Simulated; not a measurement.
Single-point calculation, with input and output: ScAu₂

- system: ScAu₂ (I4/mmm, 3 atoms in the cell)
- method: DFT, PBE, all-electron LAPW, Dirac equation with spin-orbit coupling

The run did not end well. It belongs to a series of runs on one base structure; here: spin-orbit coupling on, LAPW.

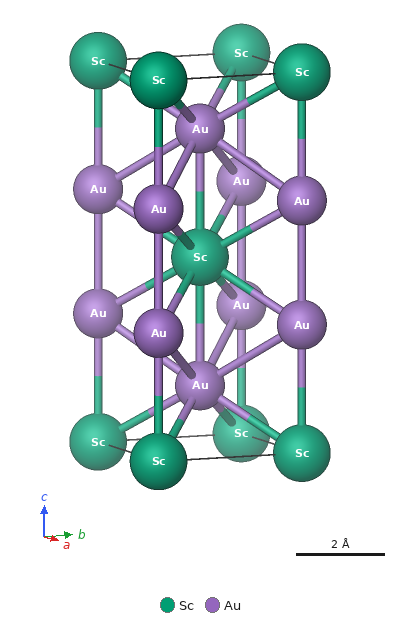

Fig. 1: The structure (ball-and-stick view of the cell 2 times as large as that of the calculation, set on its symmetry axes, seen slightly off an axis).

The input:
```yaml
crystal:
  lattice:
    - [-1.7840220448, 1.7840220448, 4.4110620389]
    - [1.7840220448, -1.7840220448, 4.4110620389]
    - [1.7840220448, 1.7840220448, -4.4110620389]
  atoms:
    - { symbol: Sc, position: [0.0, 0.0, 0.0] }
    - { symbol: Au, position: [0.6629825165, 0.6629825165, 0.0] }
    - { symbol: Au, position: [0.3370174835, 0.3370174835, 0.0] }
kpoints:
  mp_grid: { grid: [14, 14, 14] }
  band_path:
    path:
      - [0.0, 0.0, 0.0]
      - [0.0, 0.0, 0.5]
      - [0.25, 0.25, 0.25]
      - [0.0, 0.5, 0.0]
      - [0.0, 0.0, 0.0]
      - [0.5, 0.5, -0.5]
      - [0.2908934837, 0.7091065163, -0.2908934837]
      - [-0.2908934837, 0.2908934837, 0.2908934837]
      - [0.0, 0.0, 0.0]
    npoints: 8
scf:
  occupations: { method: fermi_dirac, width: 0.05 }
hamiltonian:
  xc: pbe
  pseudopotentials: { kind: all_electron, lapw: { basis_error: 0.0005 } }
output:
  forces: true
  stress: true
  eigenvalues: true
magnetization:
  noncollinear: true
  spin_orbit: true
```

Machine: 2 threads of Arm Neoverse V2, 24 GiB of memory available, shared host.

Run as:
```bash
dft run input.yaml --threads 2 --pin off --max-ram 6144MiB --backend cpu --events-out ev --progress --plain --runs-dir out
```

What the program printed:
```
LAPW: plane waves up to 8.390 Å⁻¹, error target 5.0e-4 eV per atom; Dirac's equation on spinors; Sc in spheres of 1.438 Å, 11 of its electrons in bands; Au in spheres of 1.438 Å, 43 of its electrons in bands (how accurate: hamiltonian.pseudopotentials.lapw.basis_error, Limitations)
Engine: dft, aarch64-unknown-linux-gnu
Pseudopotentials: kind: all_electron
Pseudopotential: Sc, LAPW, valence charge 11, lapw/all_electron/dirac/gaussian/Sc, Dirac's equation, gaussian nucleus
Pseudopotential: Au, LAPW, valence charge 43, lapw/all_electron/dirac/gaussian/Au, Dirac's equation, gaussian nucleus
Functional definition: PBE
  parameter kappa = 0.804
  parameter beta = 0.06672455060314922
  exchange = pbe_x(kappa = kappa, mu = beta*pi^2/3)
  correlation = pbe_c(beta = beta)
non-collinear run that drives no moment, with spin-orbit: no starting moment large enough to seed its density (crystal.atoms[].spin), no starting occupations that ask for one, no magnetisation constraint and no magnetic field, so the semilocal B_xc is pinned to zero
Crystal: 3 atoms, lattice volume = 56.157 Å³
Basis set: ecut = 268.1927763450083 eV, 575 PW (Γ), FFT grids on a1+a3, a2+a3, a3, exchange–correlation at level 2
Bands: 118, of which v1, the nominal top of the filled ones, is band 97 counted from 1 (96 counted from 0)
Symmetry: 16 space group operations + 16 with time reversal
Magnetic group: BNS 139.532 (UNI 1192), of the structure as read, at distance tolerance 3.8e-5 Å
k-points: 244 of 2744
Non-local potential: Sc, projectors of the file, none
Non-local potential: Au, projectors of the file, none
Initial density: superposition of atomic densities (chi_scale 0.1, normalization cell, long waves kept (reshape's long-wave potential 0.00 eV rms))
Initial wavefunctions: plane waves of lowest kinetic energy (no species holds an atomic orbital)
Functional: x = pbe(κ = 0.804, μ = 0.2195149727645171), c = pbe(β = 0.06672455060314922)
iter 1 solved again at ethr=2.30e-3 eV; its pass at ethr=1.00e-1 eV (dr2=2.23e0 eV) is discarded
SCF iter   1: F=—  HF=-1057224.957652 eV  |F-HF|=—  |Δ(HF+E_count)|=         —  Δρ=4.40e-2  dr2=2.23e0  dr2_m=0.00e0 (ungated)  ethr=2.30e-3  |M|=0.00e0 ∫|m|=0.00e0 μB  β_m=0.30  ⟨swp⟩=2.0  Hψ=180072  notcnv=0
preconditioner: auto → Kerker (q_TF=auto, 2.988 Å⁻¹)  [metal: Δε(μ)=0.011 eV  Ē_g=8.919 eV  σ=0.050 eV  W_gap=0.05  n_scr=32 (ndim 8)  ℏωp=24.8 eV  f_vac=0.000  D(μ)=1.20/eV (n_scr^D=10)]
spin=Noncollinear: Kerker preconditioning applied to the charge; magnetization (m_x, m_y, m_z) channels mix plain (no charge-response kernel on spin).
iter 2 solved again at ethr=1.88e-4 eV; its pass at ethr=2.30e-3 eV (dr2=1.82e-1 eV) is discarded
SCF iter   2: F=—  HF=-1057223.368843 eV  |F-HF|=—  |Δ(HF+E_count)|=    1.59e0  Δρ=1.57e-2  dr2=1.82e-1  dr2_m=0.00e0 (ungated)  ethr=1.88e-4  |M|=0.00e0 ∫|m|=0.00e0 μB  β_m=0.30  ⟨swp⟩=2.0  Hψ=143124  notcnv=0
SCF iter   3: F=—  HF=-1057223.264329 eV  |F-HF|=—  |Δ(HF+E_count)|=         —  Δρ=1.21e-2  dr2=1.35e-1  dr2_m=0.00e0 (ungated)  ethr=1.88e-4  |M|=0.00e0 ∫|m|=0.00e0 μB  β_m=0.44  ⟨swp⟩=2.0  Hψ=86044  notcnv=0
the basis was enlarged: its passes take 9.0 MiB over the memory plan, 2 of 2 planned eigensolver slots
SCF iter   4: F=—  HF=-1057223.221185 eV  |F-HF|=—  |Δ(HF+E_count)|=   4.31e-2  Δρ=6.24e-3  dr2=4.63e-2  dr2_m=0.00e0 (ungated)  ethr=1.39e-4  |M|=0.00e0 ∫|m|=0.00e0 μB  β_m=0.68  ⟨swp⟩=2.0  Hψ=81466  notcnv=0
SCF iter   5: F=—  HF=-1057223.216229 eV  |F-HF|=—  |Δ(HF+E_count)|=   4.96e-3  Δρ=1.81e-3  dr2=4.55e-3  dr2_m=0.00e0 (ungated)  ethr=4.78e-5  |M|=0.00e0 ∫|m|=0.00e0 μB  β_m=0.81  ⟨swp⟩=2.0  Hψ=83100  notcnv=0
SCF iter   6: F=—  HF=-1057223.215943 eV  |F-HF|=—  |Δ(HF+E_count)|=   2.86e-4  Δρ=5.74e-4  dr2=4.04e-4  dr2_m=0.00e0 (ungated)  ethr=4.69e-6  |M|=0.00e0 ∫|m|=0.00e0 μB  β_m=0.70  ⟨swp⟩=2.0  Hψ=84280  notcnv=0
SCF iter   7: F=—  HF=-1057223.215507 eV  |F-HF|=—  |Δ(HF+E_count)|=   4.36e-4  Δρ=3.75e-4  dr2=1.30e-4  dr2_m=0.00e0 (ungated)  ethr=4.17e-7  |M|=0.00e0 ∫|m|=0.00e0 μB  β_m=0.79  ⟨swp⟩=2.0  Hψ=84260  notcnv=0
SCF iter   8: F=—  HF=-1057223.215498 eV  |F-HF|=—  |Δ(HF+E_count)|=   8.92e-6  Δρ=1.55e-4  dr2=2.09e-5  dr2_m=0.00e0 (ungated)  ethr=1.34e-7  |M|=0.00e0 ∫|m|=0.00e0 μB  β_m=0.88  ⟨swp⟩=2.0  Hψ=84260  notcnv=0
SCF iter   9: F=—  HF=-1057223.215501 eV  |F-HF|=—  |Δ(HF+E_count)|=   3.34e-6  Δρ=5.29e-5  dr2=1.71e-6  dr2_m=0.00e0 (ungated)  ethr=2.16e-8  |M|=0.00e0 ∫|m|=0.00e0 μB  β_m=0.87  ⟨swp⟩=2.1  Hψ=84316  notcnv=0
SCF iter  10: F=—  HF=-1057223.215500 eV  |F-HF|=—  |Δ(HF+E_count)|=   7.32e-7  Δρ=1.85e-5  dr2=2.35e-7  dr2_m=0.00e0 (ungated)  ethr=1.77e-9  |M|=0.00e0 ∫|m|=0.00e0 μB  β_m=0.93  ⟨swp⟩=2.1  Hψ=84308  notcnv=0
```

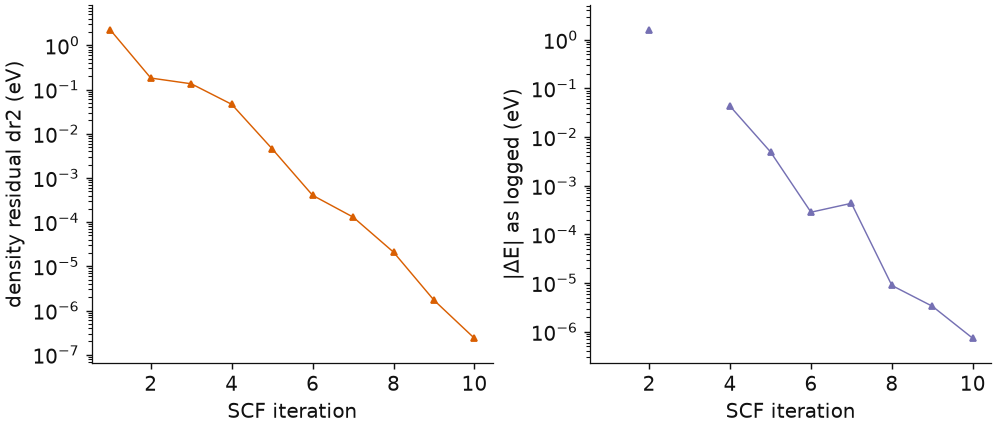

Fig. 2: Convergence of the self-consistent field: density residual dr2 and size of the energy change against the SCF iteration. The run ended after 10 iterations.

Outcome:

- outcome: stopped at the time limit
- space group (tolerance 0.01 Å): I4/mmm (139)
- wall time: 19 min (CPU time 37 min)
- peak memory: 4.8 GiB

What went wrong:

The run was cut off by its time limit, so the output is incomplete.
